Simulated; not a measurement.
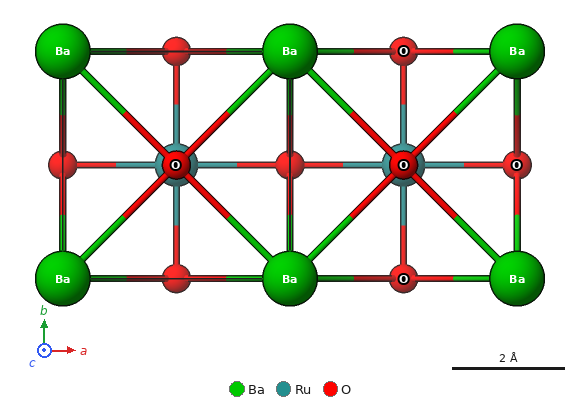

Starting structure of crystalline BaRuO₃ (built on the cubic perovskite type) (coarse preliminary run). Style: ball-and-stick. Shown: the cell of the calculation, repeated 2 × 1 × 1 with one cell outlined, along the c axis.

Case: cubic perovskite type (Pm-3m, No. 221).

Level of theory: DFT r2SCAN, scalar-relativistic, plane waves, PAW.

The input:
```yaml
crystal:
  lattice:
    - [4.0804650878, 0.0, 0.0]
    - [0.0, 4.0804650878, 0.0]
    - [0.0, 0.0, 4.0804650878]
  atoms:
    - { symbol: Ba, position: [0.0, 0.0, 0.0] }
    - { symbol: Ru, position: [0.5, 0.5, 0.5], spin: 1.51 }
    - { symbol: O, position: [0.0, 0.5, 0.5], spin: 0.21 }
    - { symbol: O, position: [0.5, 0.0, 0.5], spin: 0.21 }
    - { symbol: O, position: [0.5, 0.5, 0.0], spin: 0.21 }
basis:
  ecutwfc: 500
kpoints:
  mp_grid: { grid: [4, 4, 4] }
hamiltonian:
  xc: r2scan
scf:
  occupations: { method: gaussian, width: 0.1 }
  lower_state_search: "off"
output:
  forces: true
  stress: true
  eigenvalues: true
  populations: true
magnetization:
  spin_polarized: true
relax:
  adjacent_minimum: "off"
  f_tol: 0.04
  max_steps: 70
  cell: { stress_tol: 0.4 }
```

Command:
```bash
dft run input.yaml --threads 1 --pin off --max-ram 2560MiB --backend cpu --events-out ev --progress --plain --runs-dir out
```

**What does the optimiser find from here?**

No atom moves by more than 0.005 Å relative to the cell. The drawn cell changes as follows: a = b = c 4.080 → 4.023 Å (−1.4 %); the volume changes by −4.2 %. Some distances before and after: Ba1–Ru2 3.534 → 3.484 Å, Ba1–O3 2.885 → 2.844 Å, Ru2–O3 2.040 → 2.011 Å. The space group stays Pm-3m (No. 221). The energy falls by 12.9 meV per atom in 2 accepted moves (3 points after the start). All forces vanish by symmetry, so only the cell relaxes. Pressure: −6.95 GPa at the start and −0.08 GPa at the end. At 1 point the geometry stayed and the basis and grid were re-selected for the new cell (energy shift of 0.3 meV per atom at most each time). The run took 33 s on 1 thread of Arm Neoverse V2, on a shared host, peak memory 0.48 GiB.

The structure at the end:

```
CELL_PARAMETERS angstrom
4.02266 0.00000 0.00000
0.00000 4.02266 0.00000
0.00000 0.00000 4.02266
ATOMIC_POSITIONS crystal
Ba 0.00000 0.00000 0.00000
Ru 0.50000 0.50000 0.50000
O 0.00000 0.50000 0.50000
O 0.50000 0.00000 0.50000
O 0.50000 0.50000 0.00000
```

After the run, drawn alike:

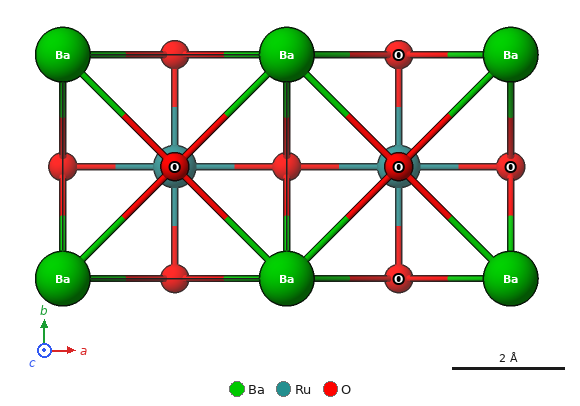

Limits of the set-up: the k-point mesh is coarse for a cell with partly filled bands.
